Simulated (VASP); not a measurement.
# A VASP study of LaCoPO (PBE + D3(BJ) + U): structure first, properties next, part 4 of 8

How well does PBE + D3(BJ) + U reproduce what experiment finds for LaCoPO? The cell is relaxed first, and properties follow on it. The start is a computed cell from the Materials Project.

VASP 6.6.1; PBE with D3(BJ), DFT+U (Co d 3 eV), spin-polarised from a ferromagnetic start; plane waves and PAW (La, Co, P, O).

Still holding for the runs below: The magnetic state follows from one typed start and may not be the lowest. The k-mesh is coarse for a metal.

So far, moment of the cell, from the last line of the log (μB): step 2 (full relaxation (PBE + D3(BJ) + U)) 1.36; step 3 (second relaxation) 1.36. The relaxed cell has a = 3.960, c = 8.087 Å (conventional setting).

### Step 4. Density, ELF and potential (PBE + D3(BJ) + U)

A single point on the relaxed cell gives a clean self-consistent state, with density, ELF and potential written out.

Contents of INCAR:

```
SYSTEM = LaCoPO
PREC = Accurate
ENCUT = 520
EDIFF = 1E-06
NELM = 150
ISMEAR = 0
SIGMA = 0.05
LREAL = .FALSE.
ALGO = Normal
GGA = PE
IVDW = 12
NBANDS = 46
ISPIN = 2
MAGMOM = 0 0 2 2 0 0 0 0
LDAU = .TRUE.
LDAUTYPE = 2
LDAUL = -1 2 -1 -1
LDAUU = 0 3 0 0
LDAUJ = 0 0 0 0
LDAUPRINT = 1
LASPH = .TRUE.
LMAXMIX = 6
AMIX = 0.2
BMIX = 1E-04
AMIX_MAG = 0.8
BMIX_MAG = 1E-04
LORBIT = 11
LWAVE = .FALSE.
LCHARG = .TRUE.
ISIF = 2
LELF = .TRUE.
LVHAR = .TRUE.
```

Contents of POSCAR:

```
LaCoPO
1.0
    3.9602040739      0.0000000000      0.0000000000
    0.0000000000      3.9602040739      0.0000000000
    0.0000000000      0.0000000000      8.0870311292
La Co P O
2 2 2 2
Direct
    0.0000000000      0.5000000000      0.8445631457
    0.5000000000      0.0000000000      0.1554368543
    0.5000000000      0.5000000000      0.5000000000
    0.0000000000      0.0000000000      0.5000000000
    0.5000000000      0.0000000000      0.6201900875
    0.0000000000      0.5000000000      0.3798099125
    0.0000000000      0.0000000000      0.0000000000
    0.5000000000      0.5000000000      0.0000000000
```

Contents of KPOINTS:

```
Automatic mesh
0
Gamma
5 5 3
0 0 0
```

Potentials, in the order of the species: La, Co, P and O (PBE family, release 64).

Launch:

```bash
mpirun -np 4 vasp_std
```

Log:

```text
[banner, memory and clock lines left out]
running    4 mpi-ranks, on    1 nodes
 distrk:  each k-point on    4 cores,    1 groups
 distr:  one band on    1 cores,    4 groups

 POSCAR found type information on POSCAR LaCoP O
 POSCAR found :  4 types and       8 ions
 LDA part: xc-table for (Slater+PW92), standard interpolation
|                                                                             |
|           W    W    AA    RRRRR   N    N  II  N    N   GGGG   !!!           |
|           W    W   A  A   R    R  NN   N  II  NN   N  G    G  !!!           |
|           W    W  A    A  R    R  N N  N  II  N N  N  G       !!!           |
|           W WW W  AAAAAA  RRRRR   N  N N  II  N  N N  G  GGG   !            |
|           WW  WW  A    A  R   R   N   NN  II  N   NN  G    G                |
|           W    W  A    A  R    R  N    N  II  N    N   GGGG   !!!           |
|                                                                             |
|     The number of bands has been changed from the values supplied in        |
|     The orbitals not found in the WAVECAR file will be initialized with     |
|     random numbers, which is usually adequate. For correlated               |
|     calculations, however, you should redo the groundstate calculation.     |
|     I found NBANDS = 46. Now, NBANDS = 48.                                  |
|                                                                             |

 POSCAR, INCAR and KPOINTS ok, starting setup
 FFT: planning ... GRIDC
 FFT: planning ... GRID_SOFT
 FFT: planning ... GRID
 WAVECAR not read
 entering main loop
       N       E                     dE             d eps       ncg     rms          rms(c)
DAV:   1     0.652217909838E+03    0.65222E+03   -0.22832E+04  2440   0.190E+03
DAV:   2     0.108952199129E+03   -0.54327E+03   -0.47141E+03  2528   0.357E+02
DAV:   3    -0.440072852652E+02   -0.15296E+03   -0.14047E+03  3032   0.189E+02
DAV:   4    -0.625093676863E+02   -0.18502E+02   -0.17580E+02  3984   0.702E+01
DAV:   5    -0.637743627689E+02   -0.12650E+01   -0.12438E+01  4144   0.191E+01    0.282E+01
DAV:   6    -0.618207744860E+02    0.19536E+01   -0.13822E+02  4080   0.803E+01    0.323E+01
DAV:   7    -0.545941183735E+02    0.72267E+01   -0.43230E+01  3848   0.604E+01    0.109E+01
DAV:   8    -0.553759209872E+02   -0.78180E+00   -0.15875E+01  4104   0.192E+01    0.813E+00
DAV:   9    -0.553373378371E+02    0.38583E-01   -0.15139E+00  4200   0.854E+00    0.493E+00
DAV:  10    -0.552966237128E+02    0.40714E-01   -0.66627E-01  4200   0.645E+00    0.249E+00
DAV:  11    -0.552928125342E+02    0.38112E-02   -0.15174E-01  3944   0.290E+00    0.998E-01
DAV:  12    -0.552999817850E+02   -0.71693E-02   -0.25478E-02  3776   0.127E+00    0.400E-01
DAV:  13    -0.553009304509E+02   -0.94867E-03   -0.10223E-02  4016   0.625E-01    0.213E-01
DAV:  14    -0.553011768420E+02   -0.24639E-03   -0.23465E-03  3960   0.334E-01    0.139E-01
DAV:  15    -0.553013228991E+02   -0.14606E-03   -0.38866E-04  4136   0.130E-01    0.861E-02
DAV:  16    -0.553014173566E+02   -0.94457E-04   -0.13429E-04  4152   0.741E-02    0.428E-02
DAV:  17    -0.553014429515E+02   -0.25595E-04   -0.50743E-05  3808   0.450E-02    0.137E-02
DAV:  18    -0.553014481238E+02   -0.51722E-05   -0.12123E-05  3800   0.259E-02    0.743E-03
DAV:  19    -0.553014488291E+02   -0.70537E-06   -0.34213E-06  2552   0.111E-02
   1 F= -.58202324E+02 E0= -.58201860E+02  d E =-.927710E-03  mag=     1.3603
```

Wall time 46 s (4 MPI ranks of Intel Xeon Platinum 8559C (Emerald Rapids), shared host); peak memory 0.77 GiB; 3 min of CPU time.

Parts of OUTCAR (step 4):

```text
 Found     12 irreducible k-points:

   k-points           NKPTS =     12   k-points in BZ     NKDIM =     12   number of bands    NBANDS=     48

   NELECT =      62.0000    total number of electrons

atom =   3  type =  2  l = 2

 onsite density matrix

spin component  1

  0.9228 -0.0000  0.0000 -0.0000 -0.0000
 -0.0000  0.8262 -0.0000  0.0000  0.0000
  0.0000 -0.0000  0.8535  0.0000 -0.0000
 -0.0000  0.0000  0.0000  0.8262  0.0000
 -0.0000  0.0000 -0.0000  0.0000  0.7582

spin component  2

  0.3619 -0.0000  0.0000  0.0000  0.0000
 -0.0000  0.7926  0.0000  0.0000 -0.0000
  0.0000  0.0000  0.7602 -0.0000 -0.0000
  0.0000  0.0000 -0.0000  0.7926  0.0000
  0.0000 -0.0000 -0.0000  0.0000  0.7493

 occupancies and eigenvectors

  o =  0.3619  v =  0.0000  0.0000  0.0000  0.0000  0.0000  1.0000  0.0000  0.0000  0.0000  0.0000      0.0000  0.0000  0.0000  0.0000  0.0000  0.0000  0.0000  0.0000  0.0000  0.0000
  o =  0.7493  v =  0.0000  0.0000  0.0000  0.0000  0.0000  0.0000 -0.0000  0.0000  0.0000  1.0000      0.0000  0.0000  0.0000  0.0000  0.0000  0.0000  0.0000  0.0000  0.0000  0.0000
  o =  0.7582  v =  0.0000  0.0000  0.0000 -0.0000 -1.0000  0.0000  0.0000  0.0000  0.0000  0.0000      0.0000  0.0000  0.0000  0.0000  0.0000  0.0000  0.0000  0.0000  0.0000  0.0000
  o =  0.7602  v =  0.0000  0.0000  0.0000  0.0000  0.0000  0.0000  0.0000 -1.0000  0.0000  0.0000      0.0000  0.0000  0.0000  0.0000  0.0000  0.0000  0.0000  0.0000  0.0000  0.0000
  o =  0.7926  v =  0.0000  0.0000  0.0000  0.0000  0.0000  0.0000 -0.9730 -0.0000  0.2308 -0.0000      0.0000  0.0000  0.0000  0.0000  0.0000  0.0000  0.0000  0.0000  0.0000  0.0000
  o =  0.7926  v =  0.0000  0.0000  0.0000  0.0000  0.0000  0.0000  0.2308  0.0000  0.9730  0.0000      0.0000  0.0000  0.0000  0.0000  0.0000  0.0000  0.0000  0.0000  0.0000  0.0000
  o =  0.8262  v =  0.0000  0.6288 -0.0000 -0.7775  0.0000  0.0000  0.0000  0.0000  0.0000  0.0000      0.0000  0.0000  0.0000  0.0000  0.0000  0.0000  0.0000  0.0000  0.0000  0.0000
  o =  0.8262  v =  0.0000  0.7775  0.0000  0.6288  0.0000  0.0000  0.0000  0.0000  0.0000  0.0000      0.0000  0.0000  0.0000  0.0000  0.0000  0.0000  0.0000  0.0000  0.0000  0.0000
  o =  0.8535  v =  0.0000  0.0000 -1.0000  0.0000 -0.0000  0.0000  0.0000  0.0000  0.0000  0.0000      0.0000  0.0000  0.0000  0.0000  0.0000  0.0000  0.0000  0.0000  0.0000  0.0000
  o =  0.9228  v =  1.0000  0.0000  0.0000  0.0000  0.0000  0.0000  0.0000  0.0000  0.0000  0.0000      0.0000  0.0000  0.0000  0.0000  0.0000  0.0000  0.0000  0.0000  0.0000  0.0000

atom =   4  type =  2  l = 2

 onsite density matrix

spin component  1

  0.9228  0.0000  0.0000 -0.0000 -0.0000
  0.0000  0.8262 -0.0000  0.0000 -0.0000
  0.0000 -0.0000  0.8535  0.0000 -0.0000
 -0.0000  0.0000  0.0000  0.8262  0.0000
 -0.0000 -0.0000 -0.0000  0.0000  0.7582

spin component  2

  0.3619 -0.0000  0.0000  0.0000  0.0000
 -0.0000  0.7926 -0.0000  0.0000  0.0000
  0.0000 -0.0000  0.7602 -0.0000 -0.0000
  0.0000  0.0000 -0.0000  0.7926  0.0000
  0.0000  0.0000 -0.0000  0.0000  0.7493

 occupancies and eigenvectors

  o =  0.3619  v =  0.0000  0.0000  0.0000  0.0000  0.0000  1.0000  0.0000  0.0000  0.0000  0.0000      0.0000  0.0000  0.0000  0.0000  0.0000  0.0000  0.0000  0.0000  0.0000  0.0000
  o =  0.7493  v =  0.0000  0.0000  0.0000  0.0000  0.0000  0.0000 -0.0000  0.0000  0.0000  1.0000      0.0000  0.0000  0.0000  0.0000  0.0000  0.0000  0.0000  0.0000  0.0000  0.0000
  o =  0.7582  v =  0.0000  0.0000 -0.0000 -0.0000 -1.0000  0.0000  0.0000  0.0000  0.0000  0.0000      0.0000  0.0000  0.0000  0.0000  0.0000  0.0000  0.0000  0.0000  0.0000  0.0000
  o =  0.7602  v =  0.0000  0.0000  0.0000  0.0000  0.0000  0.0000 -0.0000 -1.0000 -0.0000  0.0000      0.0000  0.0000  0.0000  0.0000  0.0000  0.0000  0.0000  0.0000  0.0000  0.0000
  o =  0.7926  v =  0.0000  0.0000  0.0000  0.0000  0.0000  0.0000 -0.9804  0.0000  0.1968 -0.0000      0.0000  0.0000  0.0000  0.0000  0.0000  0.0000  0.0000  0.0000  0.0000  0.0000
  o =  0.7926  v =  0.0000  0.0000  0.0000  0.0000  0.0000  0.0000  0.1968 -0.0000  0.9804 -0.0000      0.0000  0.0000  0.0000  0.0000  0.0000  0.0000  0.0000  0.0000  0.0000  0.0000
  o =  0.8262  v =  0.0000 -0.0001 -0.0000  1.0000 -0.0000  0.0000  0.0000  0.0000  0.0000  0.0000      0.0000  0.0000  0.0000  0.0000  0.0000  0.0000  0.0000  0.0000  0.0000  0.0000
  o =  0.8262  v =  0.0000 -1.0000  0.0000 -0.0001 -0.0000  0.0000  0.0000  0.0000  0.0000  0.0000      0.0000  0.0000  0.0000  0.0000  0.0000  0.0000  0.0000  0.0000  0.0000  0.0000
  o =  0.8535  v =  0.0000  0.0000  1.0000  0.0000 -0.0000  0.0000  0.0000  0.0000  0.0000  0.0000      0.0000  0.0000  0.0000  0.0000  0.0000  0.0000  0.0000  0.0000  0.0000  0.0000
  o =  0.9228  v =  1.0000  0.0000  0.0000  0.0000  0.0000  0.0000  0.0000  0.0000  0.0000  0.0000      0.0000  0.0000  0.0000  0.0000  0.0000  0.0000  0.0000  0.0000  0.0000  0.0000

 E-fermi :   8.7762

 spin component 1
 k-point     1 :       0.0000    0.0000    0.0000
  band No.  band energies     occupation
    ...
     27       6.7243      1.00000
     28       6.8572      1.00000
     29       7.5907      1.00000
     30       7.5907      1.00000
     31       7.9396      1.00000
     32      10.4532      0.00000
     33      10.5839      0.00000
     34      10.9223      0.00000
     35      10.9223      0.00000
     36      11.0323      0.00000
    ...

 k-point     2 :       0.2000    0.0000    0.0000
  band No.  band energies     occupation
    ...
     27       6.6478      1.00000
     28       6.6829      1.00000
     29       7.0939      1.00000
     30       7.9514      1.00000
     31       7.9595      1.00000
     32       9.7442      0.00000
     33      10.4359      0.00000
     34      10.4989      0.00000
     35      10.9071      0.00000
     36      11.4914      0.00000
    ...

 k-point     3 :       0.4000    0.0000    0.0000
  band No.  band energies     occupation
    ...
     27       6.3584      1.00000
     28       6.4180      1.00000
     29       7.0608      1.00000
     30       7.5536      1.00000
     31       8.7588      0.68882
     32       9.4104      0.00000
     33       9.6482      0.00000
     34       9.8641      0.00000
     35      11.2558      0.00000
     36      11.4020      0.00000
    ...

 k-point     4 :       0.2000    0.2000    0.0000
  band No.  band energies     occupation
    ...
     27       6.5820      1.00000
     28       6.7654      1.00000
     29       6.9554      1.00000
     30       7.4866      1.00000
     31       7.8706      1.00000
     32       9.4225      0.00000
     33       9.4341      0.00000
     34       9.9257      0.00000
     35      11.4871      0.00000
     36      11.6499      0.00000
    ...

 Edisp (eV)   -2.90087

  Total       0.02118     0.02118    -0.03339     0.00000    -0.00000     0.00000
  in kB       0.26753     0.26753    -0.42179     0.00000    -0.00000     0.00000
  external pressure =        0.04 kB  Pullay stress =        0.00 kB

 POSITION                                       TOTAL-FORCE (eV/Angst)
 -----------------------------------------------------------------------------------
      0.00000      1.98010      6.83001         0.000000      0.000000     -0.001388
      1.98010      0.00000      1.25702         0.000000      0.000000      0.001388
      1.98010      1.98010      4.04352         0.000000      0.000000      0.000000
      0.00000      0.00000      4.04352         0.000000     -0.000000      0.000000
      1.98010      0.00000      5.01550         0.000000     -0.000000     -0.003625
      0.00000      1.98010      3.07153         0.000000     -0.000000      0.003625
      0.00000      0.00000      0.00000         0.000000     -0.000000      0.000000
      1.98010      1.98010      0.00000         0.000000      0.000000      0.000000
 -----------------------------------------------------------------------------------
    total drift:                                0.000000      0.000000      0.000000

  FREE ENERGIE OF THE ION-ELECTRON SYSTEM (eV)
  ---------------------------------------------------
  free  energy   TOTEN  =       -58.2023238101 eV

  energy  without entropy=      -58.2013960998  energy(sigma->0) =      -58.20185995

 total charge
# of ion       s       p       d       f       tot
--------------------------------------------------
    1        2.022   5.684   0.700   0.249   8.655
    2        2.022   5.684   0.700   0.249   8.655
    3        0.458   0.542   7.606   0.000   8.607
    4        0.458   0.542   7.606   0.000   8.607
    5        1.033   1.468   0.000   0.000   2.502
    6        1.033   1.468   0.000   0.000   2.502
    7        1.573   3.478   0.000   0.000   5.050
    8        1.573   3.478   0.000   0.000   5.050
--------------------------------------------------
tot         10.171  22.346  16.612   0.498  49.626

[... 9 parts as in an earlier step ...]

[... 9 further parts left out ...]
```

With spin, VASP writes an ELF for each channel.

Numbers from this step:

```
SCF cycles : 19
bands      : 48
pressure   : 0.003776 GPa
```

Valence electrons inside each PAW sphere by angular momentum. Sphere charges, by row:

| atom | s (e) | p (e) | d (e) | f (e) | tot (e) |
| --- | --- | --- | --- | --- | --- |
| La1 | 2.022 | 5.684 | 0.7 | 0.249 | 8.655 |
| La2 | 2.022 | 5.684 | 0.7 | 0.249 | 8.655 |
| Co3 | 0.458 | 0.542 | 7.606 | 0 | 8.607 |
| Co4 | 0.458 | 0.542 | 7.606 | 0 | 8.607 |
| P5 | 1.033 | 1.468 | 0 | 0 | 2.502 |
| P6 | 1.033 | 1.468 | 0 | 0 | 2.502 |
| O7 | 1.573 | 3.478 | 0 | 0 | 5.05 |
| O8 | 1.573 | 3.478 | 0 | 0 | 5.05 |

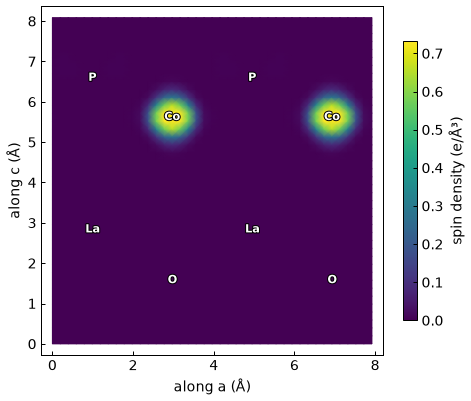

Spin density in the ac plane at fractional y = 0.000, with atoms of La and Co and P and O within 0.2 Å of it. The map starts off the cell's origin, so that atoms lie inside it.

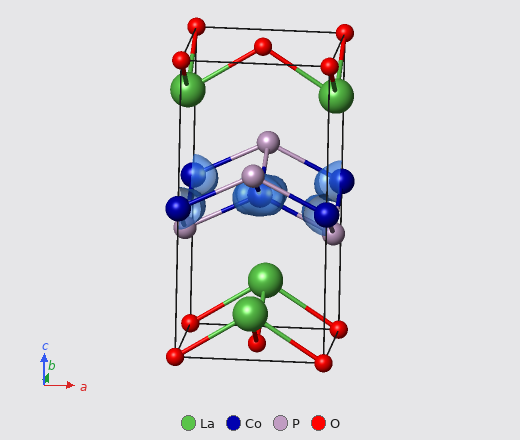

Surface of spin density = 0.18 e/Å³, which holds about 70 % of the integral of its size.

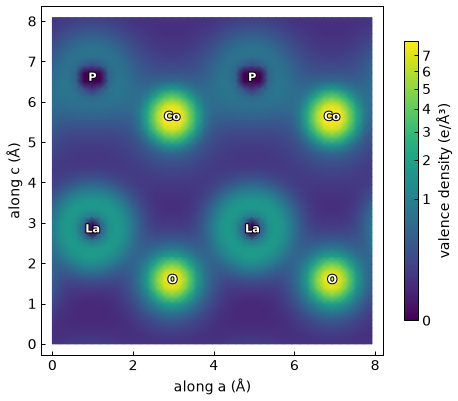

Valence density in the ac plane at fractional y = 0.000, with atoms of La and Co and P and O within 0.2 Å of it. It is the smooth field of the valence electrons, not physical close to the nuclei. The map starts off the cell's origin, so that atoms lie inside it. The colour scale is stretched toward low values.

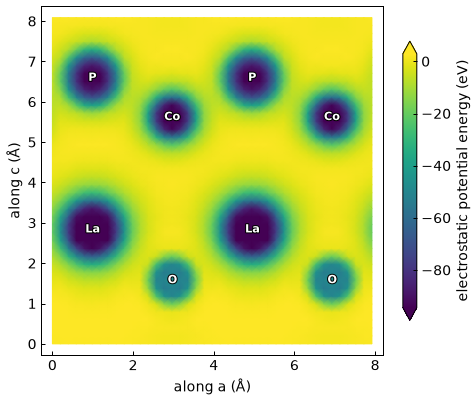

Electrostatic potential energy in the ac plane at fractional y = 0.000, with atoms of La and Co and P and O within 0.2 Å of it. With pseudopotentials it is smooth inside the atoms' cores, unlike the true potential. The map starts off the cell's origin, so that atoms lie inside it.

In this run the pressure is 0.00 GPa, small enough to go on.

(Part 4 of 8 ends here.)

[Lines on the potential files, build, host, timing and source positions are cut from VASP's logs without a mark.]

[Logs are printed without paths, hosts, clocks, repeated set-up lines and the standing remarks that a program may print on its own settings, such as how far it seeks lower states.]

[Hosts, paths, dates, database ids (printed as entryN), source tags and the programs' standing remarks are cut or masked in the printed files.]

[A measured line is paired with the nearest computed mode of its activity, which favours agreement.]

[In band tables of VASP the shares of atoms and orbitals are scaled to a sum of 1 inside the atoms' spheres.]
